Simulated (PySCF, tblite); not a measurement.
# C₅H₆SSeSi: geometry, infrared bands and NMR shifts

Aim: predict the infrared bands and NMR shifts of C₅H₆SSeSi (`C#C[Si@@H]1C[Se]C=CS1`).

The runs use tblite 0.8.0 and PySCF 2.14.0, with density-fitted response routines of our own; the level of theory stands in each step. All values are computed, except where a source is named. Atoms are numbered from 0 throughout.

## (1) The molecule as given

14 atoms, charge 0, multiplicity 1; geometry from: force field or distance geometry start.

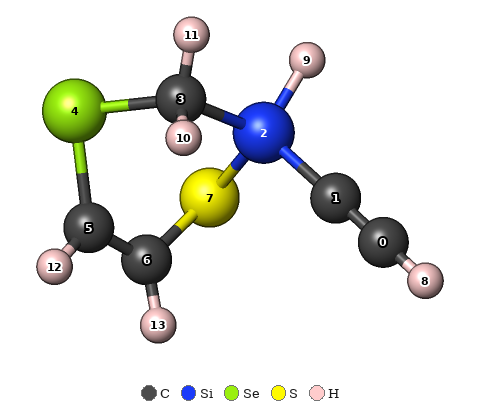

The starting geometry (carbon dark grey, silicon blue, selenium green, sulfur yellow, hydrogen pink), atoms numbered.

## (2) Relaxing the molecule with GFN2-xTB

What the job is given:

```
{"job": {"kind": "relax", "xc": "GFN2-xTB", "basis": "xTB"}, "charge": 0, "multiplicity": 1}
C     -2.422900    -1.750700     0.680800
C     -1.629200    -0.865900     0.846700
Si    -0.396700     0.446700     1.120300
C     -0.324600     1.555200    -0.416000
Se     1.536400     1.888200    -0.887000
C      1.824000     0.010800    -1.232400
C      1.762700    -0.889200    -0.248000
S      1.542300    -0.410000     1.481300
H     -3.135300    -2.521700     0.529100
H     -0.799800     1.255300     2.287300
H     -0.842600     1.046700    -1.255600
H     -0.835900     2.506600    -0.190600
H      1.916700    -0.322900    -2.247300
H      1.804400    -1.949700    -0.490700
```

Command:

```console
OMP_NUM_THREADS=1 python probes_run.py task.json out
```

The driver reads the jobs from task.json and runs them one after another.

The log of the run:

```text
step      E/eV     max force
  0    -593.25130    1.104
  1    -593.31026    0.652
  2    -593.33901    1.003
  3    -593.34824    1.576
  4    -593.37220    0.383
  5    -593.38746    0.416
  6    -593.40175    0.559
  7    -593.41190    0.319
  8    -593.41937    0.229
  9    -593.42597    0.245
 10    -593.43332    0.345
 11    -593.44193    0.289
 12    -593.45117    0.256
 13    -593.45947    0.248
 14    -593.46553    0.211
 15    -593.47019    0.209
 16    -593.47578    0.242
 17    -593.48195    0.217
 18    -593.48651    0.201
 19    -593.48946    0.138
 20    -593.49169    0.163
 21    -593.49415    0.164
 22    -593.49750    0.169
 23    -593.50051    0.131
 24    -593.50249    0.101
 25    -593.50395    0.119
 26    -593.50554    0.106
 27    -593.50724    0.109
 28    -593.50864    0.099
 29    -593.50969    0.096
 30    -593.51072    0.102
 31    -593.51179    0.115
 32    -593.51268    0.082
 33    -593.51331    0.070
 34    -593.51377    0.056
 35    -593.51422    0.070
 36    -593.51471    0.071
 37    -593.51524    0.057
 38    -593.51585    0.062
 39    -593.51657    0.072
 40    -593.51741    0.088
 41    -593.51833    0.089
 42    -593.51933    0.099
 43    -593.52037    0.103
 44    -593.52126    0.088
 45    -593.52195    0.060
 46    -593.52246    0.062
 47    -593.52298    0.072
 48    -593.52355    0.095
 49    -593.52408    0.078
 50    -593.52444    0.048
 51    -593.52474    0.050
 52    -593.52512    0.067
 53    -593.52567    0.094
 54    -593.52623    0.084
 55    -593.52659    0.041
 56    -593.52674    0.024
 57    -593.52682    0.022
 58    -593.52690    0.030
 59    -593.52701    0.030
 60    -593.52711    0.025
 61    -593.52719    0.028
 62    -593.52727    0.028
 63    -593.52738    0.028
 64    -593.52756    0.036
 65    -593.52783    0.044
 66    -593.52819    0.059
 67    -593.52863    0.059
 68    -593.52919    0.073
 69    -593.52997    0.078
 70    -593.53102    0.082
 71    -593.53217    0.144
 72    -593.53340    0.144
 73    -593.53502    0.162
 74    -593.53701    0.138
 75    -593.53853    0.306
 76    -593.54060    0.192
 77    -593.54314    0.116
 78    -593.54764    0.279
 79    -593.55267    0.388
 80    -593.55794    0.263
 81    -593.56226    0.265
 82    -593.56562    0.178
 83    -593.57098    0.207
 84    -593.57524    0.232
 85    -593.58025    0.193
 86    -593.57725    1.207
 87    -593.58805    0.199
 88    -593.58749    0.311
 89    -593.59220    0.157
 90    -593.59421    0.242
 91    -593.59666    0.112
 92    -593.60128    0.164
 93    -593.60360    0.287
 94    -593.60620    0.341
 95    -593.61110    0.234
 96    -593.61311    0.128
 97    -593.61485    0.109
 98    -593.61689    0.109
 99    -593.61968    0.230
100    -593.62211    0.215
101    -593.62627    0.152
102    -593.63129    0.161
103    -593.63202    0.259
104    -593.63338    0.157
105    -593.63419    0.181
106    -593.63547    0.086
107    -593.63762    0.099
108    -593.63882    0.099
109    -593.63972    0.152
110    -593.64059    0.089
111    -593.64153    0.168
112    -593.64224    0.105
113    -593.64284    0.062
114    -593.64340    0.050
115    -593.64420    0.053
116    -593.64503    0.071
117    -593.64587    0.062
118    -593.64658    0.074
119    -593.64723    0.060
120    -593.64796    0.068
121    -593.64882    0.078
122    -593.64964    0.086
123    -593.65033    0.077
124    -593.65088    0.071
125    -593.65131    0.045
126    -593.65163    0.045
127    -593.65184    0.037
128    -593.65198    0.042
129    -593.65210    0.030
130    -593.65218    0.033
131    -593.65224    0.018
132    -593.65228    0.016
133    -593.65232    0.013
134    -593.65235    0.012
135    -593.65236    0.007
```

Relaxation path: (not every step is listed)

```tsv
step	energy from step 0 (eV)	largest force (eV/Å)
0	0.0000	1.1043
1	-0.0590	0.6520
2	-0.0877	1.0033
3	-0.0969	1.5763
4	-0.1209	0.3825
5	-0.1362	0.4163
6	-0.1504	0.5587
7	-0.1606	0.3186
8	-0.1681	0.2287
20	-0.2404	0.1630
32	-0.2614	0.0818
44	-0.2700	0.0876
56	-0.2754	0.0238
68	-0.2779	0.0730
80	-0.3066	0.2626
92	-0.3500	0.1641
104	-0.3821	0.1569
116	-0.3937	0.0714
128	-0.4007	0.0424
130	-0.4009	0.0327
131	-0.4009	0.0179
132	-0.4010	0.0158
133	-0.4010	0.0132
134	-0.4010	0.0117
135	-0.4011	0.0071
```

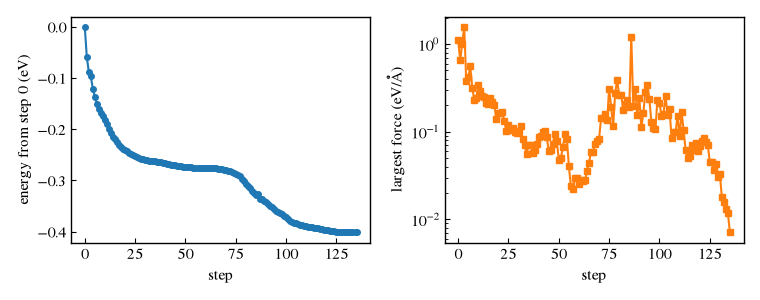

Energy and largest force along the relaxation.

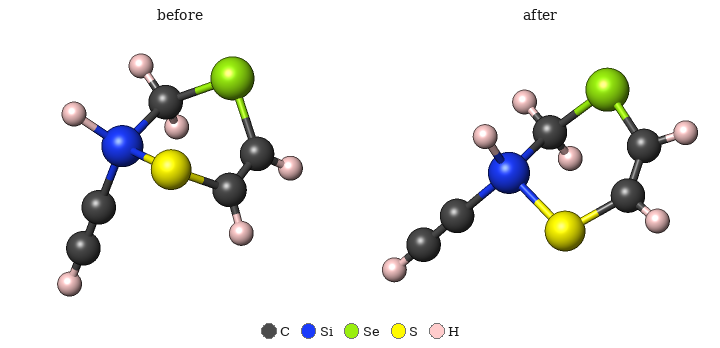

Before and after, at one scale.

Distances of close pairs at the start and the end, largest changes first:

```tsv
bond	before (Å)	after (Å)	change (Å)
C6–S7	1.808	1.752	-0.056
Se4–C5	1.930	1.893	-0.038
C1–Si2	1.821	1.845	+0.023
C3–H10	1.110	1.090	-0.020
C3–Se4	1.948	1.964	+0.016
C3–H11	1.103	1.088	-0.015
Si2–H9	1.476	1.461	-0.015
C5–H12	1.072	1.083	+0.011
```

The next job starts from the end point, and lists it.

## (3) Infrared spectrum with GFN2-xTB

What the job is given:

```
{"job": {"kind": "ir", "xc": "GFN2-xTB", "basis": "xTB"}, "charge": 0, "multiplicity": 1}
C     -3.193939    -1.292361     1.292641
C     -2.143015    -0.731787     1.130809
Si    -0.513169     0.096818     0.887140
C     -0.573499     1.139669    -0.697997
Se     1.194887     1.941867    -0.991707
C      2.306581     0.410107    -0.966635
C      2.161288    -0.796798    -0.424283
S      0.884990    -1.512423     0.539218
H     -4.115710    -1.780846     1.430308
H     -0.089116     0.891538     2.037568
H     -0.831614     0.563444    -1.586194
H     -1.262729     1.977122    -0.609565
H      3.228127     0.618976    -1.496118
H      2.946240    -1.525800    -0.567354
```

The log of the run:

```text
mode    cm-1     km/mol
  1      49.8      1.93
  2      72.6      1.44
  3      80.2      3.16
  4     143.9      1.59
  5     192.3      0.54
  6     195.8      1.74
  7     260.9     18.31
  8     268.9     18.06
  9     329.0      2.77
 10     456.3     31.57
 11     510.8      7.66
 12     564.0     12.49
 13     582.7     11.81
 14     600.0    114.19
 15     615.7     40.02
 16     664.3     23.70
 17     678.4     20.21
 18     683.7     39.65
 19     699.3    121.04
 20     718.3     94.24
 21     760.2     23.21
 22     764.1    173.48
 23     838.1      0.66
 24    1006.5     17.95
 25    1108.4      8.33
 26    1195.2      2.84
 27    1259.4     55.41
 28    1406.5      6.55
 29    1583.8     37.20
 30    2208.2     48.94
 31    2269.7    205.11
 32    2967.8      8.15
 33    2994.6     13.64
 34    3022.7      7.53
 35    3057.2      6.79
 36    3357.2      0.14
```

The strongest bands and the atoms that carry them (share of the mass-weighted mode):

```tsv
cm⁻¹	km/mol	atoms
600	114.2	H9 80 %
616	40.0	H9 67 %
699	121.0	Si2 37 %, C0 17 %, C3 14 %, H9 13 %
718	94.2	H10 24 %, H11 23 %, C3 22 %
764	173.5	C3 27 %, Si2 25 %, C6 13 %
1259	55.4	H13 57 %, H12 25 %
2208	48.9	C1 56 %, C0 34 %
2270	205.1	H9 97 %
```

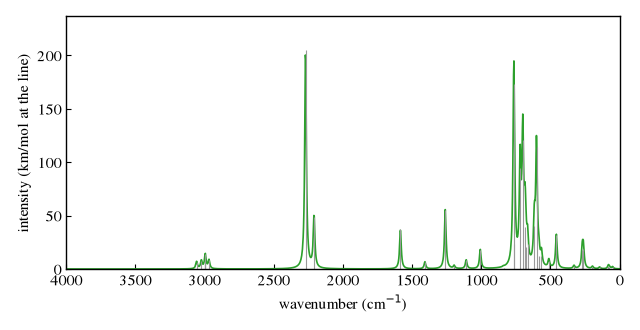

The infrared spectrum from these modes, unscaled. Lines are broadened to a width of 14 cm⁻¹ (Lorentzian).

## (4) Nuclear shieldings: PBE0/pcSseg-1

Settings changed since step 3:

```diff
@@ -1,2 +1,2 @@
-{"job": {"kind": "ir", "xc": "GFN2-xTB", "basis": "xTB"}, "charge": 0, "multiplicity": 1}
+{"job": {"kind": "nmr", "xc": "PBE0", "basis": "pcSseg-1"}, "charge": 0, "multiplicity": 1}
 C     -3.193939    -1.292361     1.292641
```

Level: GIAO PBE0/pcSseg-1 NMR shielding, non-relativistic, gas phase.

The log of the run:

```text
coarse grid: 60792 points
cycle   1  E = -3282.1831132715  dE =  4.555e-02  |g| = 7.854e-01  |ddm| = 4.017e+00
cycle   2  E = -3282.1836576293  dE = -5.444e-04  |g| = 5.965e-01  |ddm| = 1.003e+00
cycle   3  E = -3282.2335972608  dE = -4.994e-02  |g| = 1.647e-01  |ddm| = 6.362e-01
cycle   4  E = -3282.2384734668  dE = -4.876e-03  |g| = 8.379e-02  |ddm| = 2.175e-01
cycle   5  E = -3282.2402362929  dE = -1.763e-03  |g| = 1.873e-02  |ddm| = 7.156e-02
cycle   6  E = -3282.2403286628  dE = -9.237e-05  |g| = 6.001e-03  |ddm| = 2.406e-02
cycle   7  E = -3282.2403374551  dE = -8.792e-06  |g| = 1.423e-03  |ddm| = 6.779e-03
final grid: 125024 points
cycle   8  E = -3282.2404005130  dE =  6.623e-07  |g| = 2.215e-03  |ddm| = 3.800e-03
cycle   9  E = -3282.2403976062  dE =  2.907e-06  |g| = 4.038e-03  |ddm| = 5.235e-03
cycle  10  E = -3282.2404017059  dE = -4.100e-06  |g| = 4.925e-04  |ddm| = 3.392e-03
cycle  11  E = -3282.2404017694  dE = -6.346e-08  |g| = 9.023e-05  |ddm| = 4.733e-04
cycle  12  E = -3282.2404017715  dE = -2.123e-09  |g| = 2.790e-05  |ddm| = 1.178e-04
cycle  13  E = -3282.2404017717  dE = -1.542e-10  |g| = 3.235e-06  |ddm| = 2.456e-05
converged SCF energy = -3282.2404017717

GIAO shielding tensors (ppm)
atom      isotropic    diamagn.    paramagn.     s11        s22        s33       span
  0 C       81.666     260.030    -178.363     -1.723      2.668    244.055    245.778
  1 C      100.424     258.912    -158.488      3.506      6.459    291.307    287.801
  2 Si     398.236     878.146    -479.910    365.511    405.349    423.847     58.335
  3 C      179.574     252.463     -72.888    163.009    174.331    201.384     38.374
  4 Se    1609.244    2996.959   -1387.715   1186.891   1609.606   2031.236    844.345
  5 C       62.160     252.120    -189.959    -40.323     70.556    156.248    196.572
  6 C       57.402     255.945    -198.543    -53.807     71.162    154.852    208.659
  7 S      596.467    1057.652    -461.185    391.317    632.364    765.721    374.404
  8 H       29.608      32.626      -3.018     24.448     24.608     39.768     15.320
  9 H       26.139      26.823      -0.684     22.444     24.283     31.691      9.247
 10 H       29.500      30.413      -0.913     22.875     27.549     38.077     15.201
 11 H       30.089      29.380       0.709     23.919     28.390     37.956     14.037
 12 H       25.603      27.782      -2.179     20.777     26.615     29.416      8.638
 13 H       25.242      27.908      -2.666     20.581     27.172     27.973      7.392
```

Wall time 66 s (1 thread of Arm Neoverse N1, shared host); peak memory 0.86 GiB.

The references, computed at this level on geometries of the same kind, shield at (ppm): 1H TMS 31.72, 13C TMS 186.9, 29Si TMS 349.2, 77Se Me2Se 1758, 33S CS2 504. Their shielding less the atom's gives the shift. The references are single molecules in the gas phase.

```tsv
atoms	environment	σ (ppm)	δ (ppm)
C6	alkene CH	57.4	129.5
C5	alkene CH	62.2	124.8
C0	terminal alkyne carbon	81.7	105.3
C1	alkyne carbon	100.4	86.5
C3	sp3 CH2 bonded to Se and Si	179.6	7.4
H13	hydrogen on an alkene CH	25.24	6.48
H12	hydrogen on an alkene CH	25.60	6.11
H9	hydrogen on a silicon bonded to 2 C, S, in a 6-membered ring	26.14	5.58
H10	hydrogen on an sp3 CH2 bonded to Se and Si	29.50	2.22
H8	hydrogen on a terminal alkyne carbon	29.61	2.11
H11	hydrogen on an sp3 CH2 bonded to Se and Si	30.09	1.63
Si2	silicon bonded to 2 C, S, H, in a 6-membered ring	398.2	-49.1
Se4	selenium bonded to 2 C, in a 6-membered ring	1609	149
S7	sulfur bonded to C, Si, in a 6-membered ring	596	-93
```

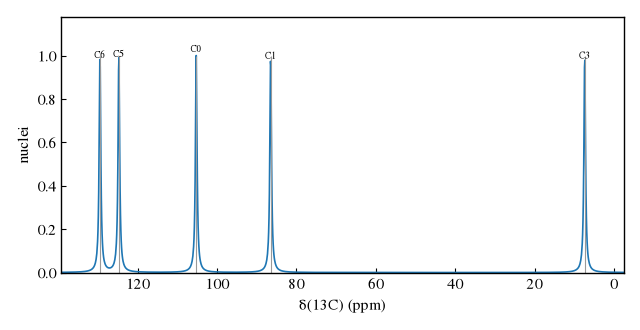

13C lines at the computed shifts, without couplings. Lines are broadened to a width of 0.49 ppm (Lorentzian).

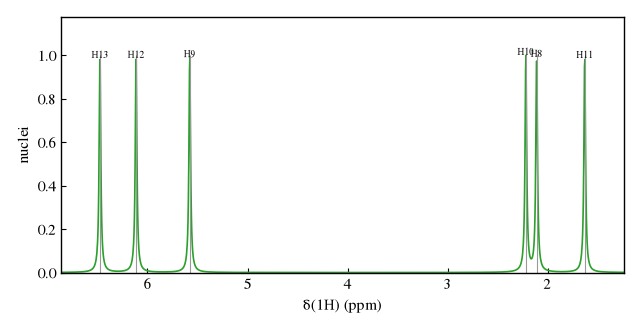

1H lines at the computed shifts, without couplings. Lines are broadened to a width of 0.02 ppm (Lorentzian).

The run also stored atomic charges by several schemes (e):

```tsv
atoms	Mulliken	IAO	Hirshfeld	ESP fit
C0	-0.18	-0.17	-0.07	-0.28
C1	-0.19	-0.34	-0.16	-0.22
Si2	0.86	0.86	0.35	0.67
C3	-0.58	-0.66	-0.18	-0.68
Se4	-0.02	0.23	0.08	0.01
C5	-0.21	-0.34	-0.11	-0.30
C6	-0.23	-0.29	-0.08	-0.14
S7	-0.19	-0.10	-0.06	-0.22
```

Mulliken charges:

C0 -0.18; C1 -0.19; Si2 0.86; C3 -0.58; Se4 -0.02; C5 -0.21; C6 -0.23; S7 -0.19; H8 0.07; H9 -0.02; H10 0.19; H11 0.18; H12 0.15; H13 0.16

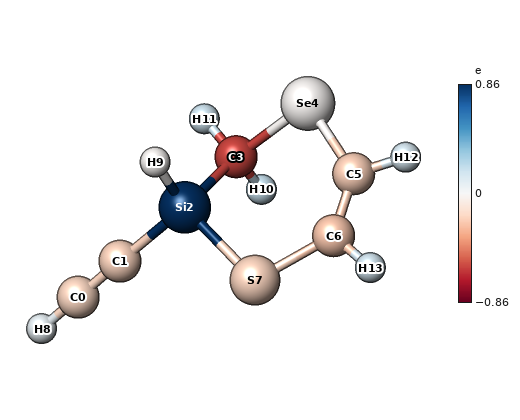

Mulliken charges, as colours on the atoms.

Mayer bond orders: C0–C1 2.54, C1–Si2 0.92, Si2–C3 0.86, C3–Se4 1.01, Se4–C5 1.06, C5–C6 1.80, C6–S7 1.08, S7–Si2 0.94.

Ring of atoms Si2, C3, Se4, C5, C6, S7: NICS(0) -3.0, NICS(1) -1.9, NICS(1)zz 4.5 ppm (means of both faces).

## (5) Outcome

| quantity | value |
| --- | --- |
| strongest single infrared mode (GFN2-xTB) | 2270 cm⁻¹, 205 km/mol |
| zero-point energy (GFN2-xTB) | 54.6 kcal/mol |
| 13C shifts against TMS (PBE0/pcSseg-1) | 129.5, 124.8, 105.3, 86.5, 7.4 ppm |
| 1H shifts against TMS (PBE0/pcSseg-1) | 6.48, 6.11, 5.58, 2.22, 2.11, 1.63 ppm |
| 29Si shifts against TMS (PBE0/pcSseg-1) | -49.1 ppm |
| 77Se shifts against Me2Se (PBE0/pcSseg-1) | 149 ppm |
| 33S shifts against CS2 (PBE0/pcSseg-1) | -93 ppm |

Relaxing lowered the energy by 0.401 eV in 135 steps; the close pair that moved most is C6–S7, from 1.808 to 1.752 Å. No mode is imaginary among the 36: a minimum at this level. The strongest single mode, at 2270 cm⁻¹, moves mainly H9. GFN2-xTB is a fitted tight-binding method: band positions and strengths are rough. Its intensities can rank the bands wrongly. At PBE0/pcSseg-1: Shielding is most anisotropic at Se4 (span 844 ppm, paramagnetic term -1388 ppm). Spin-orbit coupling is left out, which matters for shieldings and couplings at and beside the heavy atoms.
